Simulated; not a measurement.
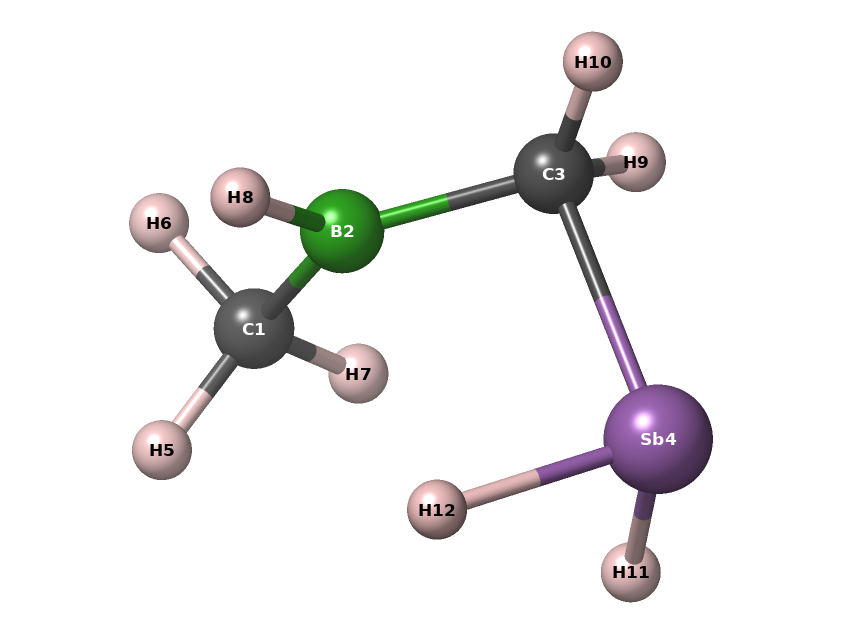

Numbered structure. The computed structure is the end point of a PBE0-D4/def2-TZVP optimisation. No frequency run is at hand to confirm it as a minimum.

What are the angles B2–C1–H5, B2–C1–H6, B2–C1–H7, C1–B2–C3, C1–B2–H8, C3–B2–H8, B2–C3–Sb4, B2–C3–H9, B2–C3–H10, Sb4–C3–H9, Sb4–C3–H10, C3–Sb4–H11, C3–Sb4–H12?

| angle | degrees |
| --- | --- |
| B2–C1–H5 | 112.8 |
| B2–C1–H6 | 107.1 |
| B2–C1–H7 | 114.7 |
| C1–B2–C3 | 123.2 |
| C1–B2–H8 | 119.1 |
| C3–B2–H8 | 117.7 |
| B2–C3–Sb4 | 97.4 |
| B2–C3–H9 | 117.9 |
| B2–C3–H10 | 118.3 |
| Sb4–C3–H9 | 104.1 |
| Sb4–C3–H10 | 104.5 |
| C3–Sb4–H11 | 94.1 |
| C3–Sb4–H12 | 94.5 |

The PBE0-D4/def2-TZVP relaxation behind this (12 atoms in its input) took 46 s (wall time) on 4 threads of Intel Xeon Platinum 8488C. The host was shared with other jobs. The program was a development build.
